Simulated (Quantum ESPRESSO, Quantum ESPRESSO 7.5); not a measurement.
**2H-WTe2, 2 layers, AA' stacking against a metal electrode, stepped through the charge of the slab**

What law, if any, do the results for 2H-WTe2, 2 layers, AA' stacking against a metal electrode follow against the charge of the slab?

Method: plane-wave DFT, PBE, GBRV ultrasoft pseudopotentials (geometry by pw.x at PBE-D3(BJ), GBRV ultrasoft), in Quantum ESPRESSO 7.5.

### 1. The structure

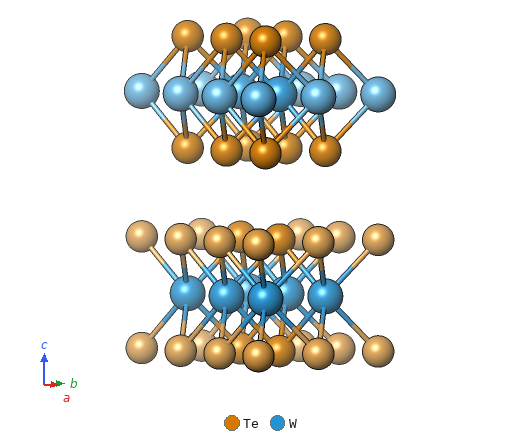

The starting structure, seen from the side, with the c axis up (tellurium orange, tungsten blue). 2×1×1 cells are drawn. Some periodic images of atoms are drawn too.

The cell holds 6 atoms: 4 Te and 2 W. Its edges and angles: a = 3.550 Å, b = 3.550 Å, c = 27.167 Å, α = 90.0°, β = 90.0°, γ = 120.0°. It derives from WTe2. Vacuum lies along c.

Set-up: The slab is relaxed neutral under PBE-D3(BJ), then held. ESM with bc3: vacuum below and a metal electrode about 6 Å above the top atoms. Fermi-Dirac smearing of 0.004 Ry and a dense mesh. Charges are set per cell from the starting area.

Members 2, 3, 4.5, 6, 7 and 8 took the same steps and show in the table alone.

### 2. Relaxing cell and ions of the reference

What the set-up leaves free in this member is relaxed.

ref.relax.in

```
&control
  prefix = 'ref.relax'
  outdir = './out'
  pseudo_dir = './pseudo'
  nstep = 80
  forc_conv_thr = 0.0004
  calculation = 'vc-relax'
  etot_conv_thr = 1e-06
/
&system
  ibrav = 0
  nat = 6
  ntyp = 2
  ecutwfc = 50
  ecutrho = 250
  vdw_corr = 'grimme-d3'
  dftd3_version = 4
  occupations = 'smearing'
  smearing = 'fd'
  degauss = 0.004
/
&electrons
  conv_thr = 1e-09
  mixing_beta = 0.4
  electron_maxstep = 120
  mixing_mode = 'plain'
/
&ions
/
&cell
  cell_dofree = '2Dxy'
  press_conv_thr = 0.3
/
ATOMIC_SPECIES
  Te  127.6000  te_pbe_v1.uspp.F.UPF
  W   183.8400  w_pbe_v1.2.uspp.F.UPF
CELL_PARAMETERS angstrom
  3.55000000000000 0.00000000000000 0.00000000000000
  -1.77500000000000 3.07439018343476 0.00000000000000
  0.00000000000000 0.00000000000000 27.16726368753205
ATOMIC_POSITIONS crystal
  Te  0.333333333300 0.666666666700 0.294472056222
  W   0.000000000000 0.000000000000 0.367788822489
  Te  0.333333333300 0.666666666700 0.441105588756
  Te  0.000000000000 0.000000000000 0.558894411244
  W   0.333333333300 0.666666666700 0.632211177511
  Te  0.000000000000 0.000000000000 0.705527943778
K_POINTS automatic
  12 12 1 0 0 0
```

Launch:

```sh
$ OMP_NUM_THREADS=1 mpirun -n 4 pw.x -nk 4 -in ref.relax.in > ref.relax.out
```

Log:

```text
Program PWSCF v.7.5 starts
[citation notice left out]

     Parallel version (MPI & OpenMP), running on       4 processor cores
     Number of MPI processes:                 4
     Threads/MPI process:                     1

     MPI processes distributed on     1 nodes
[...]
Current dimensions of program PWSCF are:
     Max number of different atomic species (ntypx) = 10
     Max number of k-points (npk) =  40000
     Max angular momentum in pseudopotentials (lmaxx) =  4
     Message from routine setup:
     using ibrav=0 with symmetry is DISCOURAGED, use correct ibrav instead

     K-points division:     npool     =       4
     Subspace diagonalization in iterative solution of the eigenvalue problem:
     a serial algorithm will be used

     G-vector sticks info
     --------------------
     sticks:   dense  smooth     PW     G-vecs:    dense   smooth      PW
     Sum         769     613    187               133483    95319   15467

     Using Slab Decomposition

     bravais-lattice index     =            0
     lattice parameter (alat)  =       6.7085  a.u.
     unit-cell volume          =    2000.9205 (a.u.)^3
     number of atoms/cell      =            6
     number of atomic types    =            2
     number of electrons       =        52.00
     number of Kohn-Sham states=           31
     kinetic-energy cutoff     =      50.0000  Ry
     charge density cutoff     =     250.0000  Ry
     scf convergence threshold =      1.0E-09
     mixing beta               =       0.4000
     number of iterations used =            8  plain     mixing
     energy convergence thresh.=      1.0E-06
     force convergence thresh. =      4.0E-04
     press convergence thresh. =      3.0E-01
     Exchange-correlation= SLA  PW   PBE  PBE
                           (   1   4   3   4   0   0   0)
     nstep                     =           80

     celldm(1)=   6.708528  celldm(2)=   0.000000  celldm(3)=   0.000000
     celldm(4)=   0.000000  celldm(5)=   0.000000  celldm(6)=   0.000000

     crystal axes: (cart. coord. in units of alat)
               a(1) = (   1.000000   0.000000   0.000000 )
               a(2) = (  -0.500000   0.866025   0.000000 )
               a(3) = (   0.000000   0.000000   7.652750 )

     reciprocal axes: (cart. coord. in units 2 pi/alat)
               b(1) = (  1.000000  0.577350 -0.000000 )
               b(2) = (  0.000000  1.154701  0.000000 )
               b(3) = (  0.000000 -0.000000  0.130672 )

     PseudoPot. # 1 for Te read from file:
     ./pseudo/te_pbe_v1.uspp.F.UPF
     Pseudo is Ultrasoft + core correction, Zval =  6.0
     Generated by new atomic code, or converted to UPF format
     Using radial grid of  891 points,  5 beta functions with:
                l(1) =   0
                l(2) =   0
                l(3) =   1
                l(4) =   1
                l(5) =   2
     Q(r) pseudized with  6 coefficients,  rinner =    1.800   1.800   1.800
                                                       1.800   1.800

     PseudoPot. # 2 for W  read from file:
     ./pseudo/w_pbe_v1.2.uspp.F.UPF
     Pseudo is Ultrasoft + core correction, Zval = 14.0
     Generated by new atomic code, or converted to UPF format
     Using radial grid of  923 points,  8 beta functions with:
                l(1) =   0
                l(2) =   0
                l(3) =   0
                l(4) =   1
                l(5) =   1
                l(6) =   2
                l(7) =   2
                l(8) =   3
     Q(r) pseudized with  6 coefficients,  rinner =    1.350   1.350   1.350
                                                       1.350   1.350   1.350
                                                       1.350

     atomic species   valence    mass     pseudopotential
     Te                6.00   127.60000     Te( 1.00)
     W                14.00   183.84000     W ( 1.00)

     12 Sym. Ops., with inversion, found ( 6 have fractional translation)

   Cartesian axes

     site n.     atom                  positions (alat units)
         1        Te     tau(   1) = (  -0.0000000   0.5773503   2.2535211  )
         2        W      tau(   2) = (   0.0000000   0.0000000   2.8145960  )
         3        Te     tau(   3) = (  -0.0000000   0.5773503   3.3756709  )
         4        Te     tau(   4) = (   0.0000000   0.0000000   4.2770794  )
         5        W      tau(   5) = (  -0.0000000   0.5773503   4.8381543  )
         6        Te     tau(   6) = (   0.0000000   0.0000000   5.3992292  )

     --------------------------------------------
     DFT-D3 Dispersion Correction (3-body terms):
     --------------------------------------------
       Reference C6 values for interpolation:

         atom   Coordination number   C6
         Te         0.000           851.07
         Te         0.981           850.20
         Te         1.964           837.16
         W          0.000          1628.72
         W          1.929          1086.81
         W         10.915           796.19

       Values used:

         atom   Coordination number  R0_AB[au]  C6      C8
         Te         4.232            3.676    837.16  84978.05
         W          6.950            3.766    796.19 128250.55
         Te         4.551            3.676    837.16  84978.05
         Te         4.551            3.676    837.16  84978.05
         W          6.950            3.766    796.19 128250.55
         Te         4.232            3.676    837.16  84978.05

         Molecular C6 ( Ry / a.u.^6 ) =     29633.25

     number of k points=    19  Fermi-Dirac smearing, width (Ry)=  0.0040
                       cart. coord. in units 2pi/alat
        k(    1) = (   0.0000000   0.0000000   0.0000000), wk =   0.0138889
        k(    2) = (   0.0000000   0.0962250   0.0000000), wk =   0.0833333
        k(    3) = (   0.0000000   0.1924501   0.0000000), wk =   0.0833333
        k(    4) = (   0.0000000   0.2886751   0.0000000), wk =   0.0833333
        k(    5) = (   0.0000000   0.3849002   0.0000000), wk =   0.0833333
        k(    6) = (   0.0000000   0.4811252   0.0000000), wk =   0.0833333
        k(    7) = (   0.0000000  -0.5773503   0.0000000), wk =   0.0416667
        k(    8) = (   0.0833333   0.1443376   0.0000000), wk =   0.0833333
        k(    9) = (   0.0833333   0.2405626   0.0000000), wk =   0.1666667
        k(   10) = (   0.0833333   0.3367877   0.0000000), wk =   0.1666667
[...]
k(   19) = (   0.3333333   0.5773503   0.0000000), wk =   0.0277778

     Dense  grid:   133483 G-vectors     FFT dimensions: (  36,  36, 270)

[...]
negative rho (up, down):  1.359E-01 0.000E+00

     total cpu time spent up to now is      186.9 secs

     total energy              =    -424.47084237 Ry
     estimated scf accuracy    <       0.00451481 Ry

[...]
iteration # 13     ecut=    50.00 Ry     beta= 0.40
[...]
negative rho (up, down):  1.359E-01 0.000E+00

[...]
End of self-consistent calculation

[...]
the Fermi energy is     3.7225 ev

!    total energy              =    -424.47269810 Ry
     estimated scf accuracy    <          4.8E-10 Ry
     smearing contrib. (-TS)   =      -0.00000265 Ry
     internal energy E=F+TS    =    -424.47269545 Ry

     The total energy is F=E-TS. E is the sum of the following terms:
     one-electron contribution =   -2139.56203229 Ry
     hartree contribution      =    1075.88929890 Ry
     xc contribution           =    -140.22003484 Ry
     ewald contribution        =     779.60994131 Ry
     DFT-D3 Dispersion         =      -0.18986853 Ry

     convergence has been achieved in  13 iterations

     negative rho (up, down):  1.359E-01 0.000E+00

     Forces acting on atoms (cartesian axes, Ry/au):

     atom    1 type  1   force =     0.00000000    0.00000000    0.03597706
     atom    2 type  2   force =     0.00000000    0.00000000    0.00118667
     atom    3 type  1   force =    -0.00000000   -0.00000000   -0.03430546
     atom    4 type  1   force =    -0.00000000   -0.00000000    0.03430546
     atom    5 type  2   force =     0.00000000    0.00000000   -0.00118667
     atom    6 type  1   force =     0.00000000    0.00000000   -0.03597706

     Total force =     0.070322     Total SCF correction =     0.000147

     Computing stress (Cartesian axis) and pressure

     negative rho (up, down):  1.359E-01 0.000E+00
          total   stress  (Ry/bohr**3)                   (kbar)     P=      -21.69
  -0.00007896   0.00000000  -0.00000000          -11.62        0.00       -0.00
   0.00000000  -0.00007896  -0.00000000            0.00      -11.62       -0.00
   0.00000000   0.00000000  -0.00028436            0.00        0.00      -41.83

     Energy error            =      1.9E-02 Ry
     Gradient error          =      3.6E-02 Ry/Bohr
     Cell gradient error     =      1.2E+01 kbar

     number of scf cycles    =   3
     number of bfgs steps    =   2

     enthalpy           old  =    -424.4533853244 Ry
     enthalpy           new  =    -424.4726980992 Ry

     CASE: enthalpy          _new < enthalpy          _old

     new trust radius        =       0.1203746651 bohr
     new conv_thr            =       0.0000000009 Ry

     new unit-cell volume =   1922.10533 a.u.^3 (   284.82662 Ang^3 )
     density =      5.11921 g/cm^3

CELL_PARAMETERS (angstrom)
   3.479381305  -0.000000000   0.000000000
  -1.739690653   3.013232600   0.000000000
   0.000000000   0.000000000  27.167263688

ATOMIC_POSITIONS (crystal)
Te               0.3333333333        0.6666666667        0.3000316450
W                0.0000000000        0.0000000000        0.3678021532
Te               0.3333333333        0.6666666667        0.4357454173
Te              -0.0000000000       -0.0000000000        0.5642545827
W                0.3333333333        0.6666666667        0.6321978468
Te              -0.0000000000        0.0000000000        0.6999683550

[...]
NEW-OLD atomic charge density approx. for the potential
     New effective cutoffs (rho, wfc):  259.86   52.04

     negative rho (up, down):  1.363E-01 0.000E+00

     total cpu time spent up to now is      252.0 secs

     per-process dynamical memory:   155.4 Mb

[...]
!    total energy              =    -424.48077441 Ry
[...]
Total force =     0.007140     Total SCF correction =     0.000041
[...]
number of bfgs steps    =   3
[...]
new trust radius        =       0.0195727298 bohr
[...]
!    total energy              =    -424.48125738 Ry
[...]
Total force =     0.006821     Total SCF correction =     0.000007
[...]
number of bfgs steps    =   4
[...]
new trust radius        =       0.0168119299 bohr
[...]
!    total energy              =    -424.48154383 Ry
[...]
Total force =     0.008659     Total SCF correction =     0.000023
[...]
number of bfgs steps    =   5
[...]
new trust radius        =       0.0184931229 bohr
[...]
!    total energy              =    -424.48329814 Ry
[...]
Total force =     0.006411     Total SCF correction =     0.000045
[...]
number of bfgs steps    =  18
[...]
new trust radius        =       0.0034666094 bohr
[...]
Self-consistent Calculation

     iteration #  1     ecut=    50.00 Ry     beta= 0.40
     Davidson diagonalization with overlap
     ethr =  1.00E-06,  avg # of iterations =  2.0

     Threshold (ethr) on eigenvalues was too large:
     Diagonalizing with lowered threshold

     Davidson diagonalization with overlap
     ethr =  4.41E-09,  avg # of iterations =  4.9

     negative rho (up, down):  1.354E-01 0.000E+00

     total cpu time spent up to now is     1376.3 secs

     total energy              =    -424.48332789 Ry
     estimated scf accuracy    <       0.00000188 Ry

[...]
iteration # 10     ecut=    50.00 Ry     beta= 0.40
[...]
negative rho (up, down):  1.354E-01 0.000E+00

[...]
End of self-consistent calculation

          k = 0.0000 0.0000 0.0000 ( 11977 PWs)   bands (ev):

   -70.8803 -70.8803 -35.1027 -35.1027 -35.0374 -35.0374 -35.0374 -35.0374
   -10.1628  -9.9731  -9.0569  -8.7589  -3.0481  -2.3013   0.3459   1.3193
     1.3193   1.3287   1.3287   1.6465   2.2281   2.2281   2.2577   2.2577
     2.3665   3.1753   6.1432   6.1432   6.2358   6.2358   6.3958

          k = 0.0000 0.0970 0.0000 ( 11989 PWs)   bands (ev):

   -70.8801 -70.8801 -35.1013 -35.1013 -35.0447 -35.0447 -35.0392 -35.0392
   -10.0598  -9.8700  -8.9851  -8.6928  -2.9305  -2.1845   0.2881   1.0350
     1.0538   1.4015   1.4088   1.4156   2.0725   2.1070   2.1607   2.2622
     2.4002   3.0998   5.8245   5.8641   5.9147   5.9623   6.0879

          k = 0.0000 0.1940 0.0000 ( 12027 PWs)   bands (ev):

   -70.8794 -70.8794 -35.0975 -35.0974 -35.0645 -35.0645 -35.0440 -35.0440
    -9.7594  -9.5705  -8.7765  -8.5017  -2.5953  -1.8562   0.0961   0.3011
     0.3476   0.8615   1.6265   1.6566   1.7074   1.7495   1.8586   2.1532
     2.3613   2.7345   5.0426   5.2311   5.4411   5.6173   5.6629

          k = 0.0000 0.2910 0.0000 ( 11999 PWs)   bands (ev):

   -70.8785 -70.8785 -35.0922 -35.0922 -35.0914 -35.0914 -35.0505 -35.0504
    -9.2909  -9.1067  -8.4543  -8.2109  -2.1178  -1.4307  -0.6830  -0.5524
    -0.2916   0.0844   1.2815   1.3368   1.4042   1.8458   1.9533   2.0069
     2.1397   2.2415   4.5667   4.8917   5.2303   5.4359   5.4386

          k = 0.0000 0.3880 0.0000 ( 11959 PWs)   bands (ev):

   -70.8776 -70.8776 -35.1181 -35.1181 -35.0870 -35.0870 -35.0570 -35.0569
    -8.7177  -8.5483  -8.0702  -7.8759  -1.9797  -1.7357  -1.4175  -0.9648
    -0.8547  -0.5784   0.9264   0.9888   1.1225   1.5211   1.8639   2.0058
     2.2615   2.3629   4.5924   4.8851   4.9710   5.1176   5.7365

          k = 0.0000 0.4850 0.0000 ( 11923 PWs)   bands (ev):

   -70.8770 -70.8770 -35.1375 -35.1375 -35.0832 -35.0831 -35.0617 -35.0617
    -8.1747  -8.0402  -7.7245  -7.5983  -2.7191  -2.5342  -1.6968  -1.5610
    -0.8881  -0.4230   0.6948   0.7614   1.0563   1.3058   1.8870   2.0418
     2.4566   2.6148   4.8705   4.9109   4.9791   5.0518   6.0409

[...]
k = 0.2520 0.4365 0.0000 ( 11910 PWs)   bands (ev):
[key lines of the parts left out:]
total energy              =    -424.48332839 Ry
the Fermi energy is     3.6605 ev
convergence has been achieved in  12 iterations
```

Elapsed: 29 min, on 4 MPI ranks of Arm Neoverse V1, shared host; peak memory 1.5 GiB.

Step by step (22 of 25):

```csv
step,energy less that of the first step (eV),largest force (eV/Å),volume (Å³)
1,0.0000,2.0207,296.51
2,-0.3626,1.5364,292.75
3,-0.6254,0.9250,289.04
4,-0.7352,0.1039,284.83
6,-0.7457,0.1388,287.20
7,-0.7497,0.1325,288.40
8,-0.7540,0.0883,290.22
9,-0.7551,0.0388,291.37
10,-0.7553,0.0439,291.46
11,-0.7556,0.0502,291.50
12,-0.7560,0.0571,291.53
14,-0.7579,0.0729,291.62
15,-0.7596,0.0816,291.68
16,-0.7621,0.0899,291.74
17,-0.7652,0.0946,291.82
18,-0.7685,0.1046,291.89
19,-0.7696,0.0941,291.88
20,-0.7700,0.0678,291.81
22,-0.7704,0.0324,291.71
23,-0.7705,0.0010,291.62
24,-0.7705,0.0001,291.61
25,-0.7685,0.0001,291.61
```

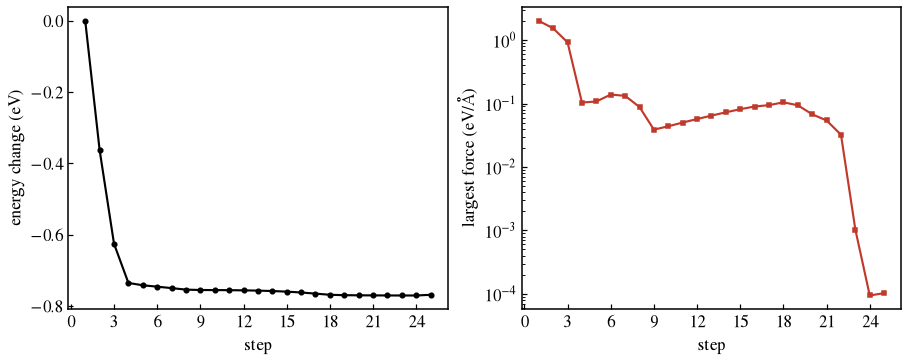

Energy and largest force along the relaxation.

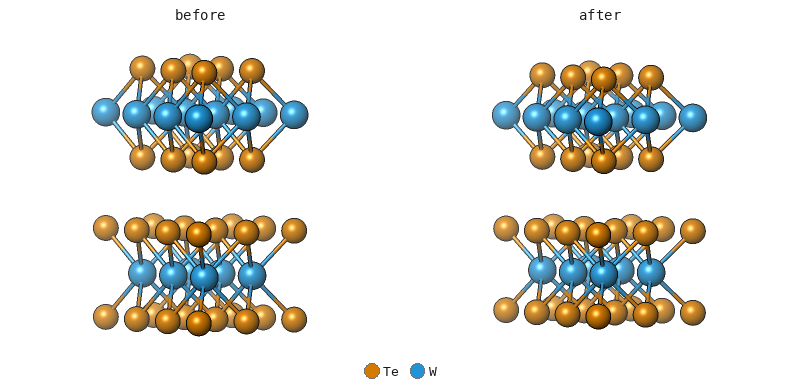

Before and after, at one scale.

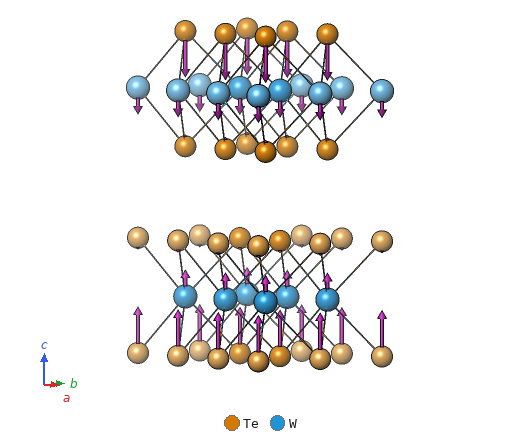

Displacements in the relaxation, exaggerated, measured against the changing cell; the longest in the cell stands for 0.30 Å. 2×1×1 cells are drawn. Some periodic images of atoms are drawn too.

```csv
cell as run,before,after,change
a (Å),3.550,3.521,-0.8 %
b (Å),3.550,3.521,-0.8 %
```

The atoms that moved most (Å, along periodic axes as changes of fractional coordinates times the final cell, across vacuum about the mean position):

```csv
atom,dx,dy,dz,length
Te1,0.000,0.000,0.302,0.302
Te6,0.000,0.000,-0.302,0.302
W5,0.000,0.000,-0.138,0.138
W2,0.000,0.000,0.138,0.138
Te4,0.000,0.000,0.024,0.024
Te3,0.000,0.000,-0.024,0.024
```

The relaxed structure:

```xyz
6
Lattice="3.5206 0.0000 0.0000 -1.7603 3.0489 0.0000 0.0000 0.0000 27.1673" Properties=species:S:1:pos:R:3
Te    0.0000    2.0326    8.3023
W     0.0000    0.0000   10.1300
Te    0.0000    2.0326   11.9596
Te    0.0000    0.0000   15.2077
W     0.0000    2.0326   17.0373
Te    0.0000    0.0000   18.8649
```

 The last row is no step: it is a fresh SCF in the final cell with a new plane-wave basis, +2 meV from the row before.

Numbers from this step:

```
free energy  : -5775.3884 eV
Fermi energy : 3.667 eV
```

[end of part 1 of 3]

[Logs are printed without paths, hosts, clocks, repeated set-up lines and the standing remarks that a program may print on its own settings, such as how far it seeks lower states.]

[Hosts, paths, dates, database ids (printed as entryN), source tags and the programs' standing remarks are cut or masked in the printed files.]

[Maps of the electrostatic potential energy from the unnamed code leave out the sawtooth potential of an applied field or a dipole correction, so their vacuum need not be flat; planar profiles and work functions include it.]
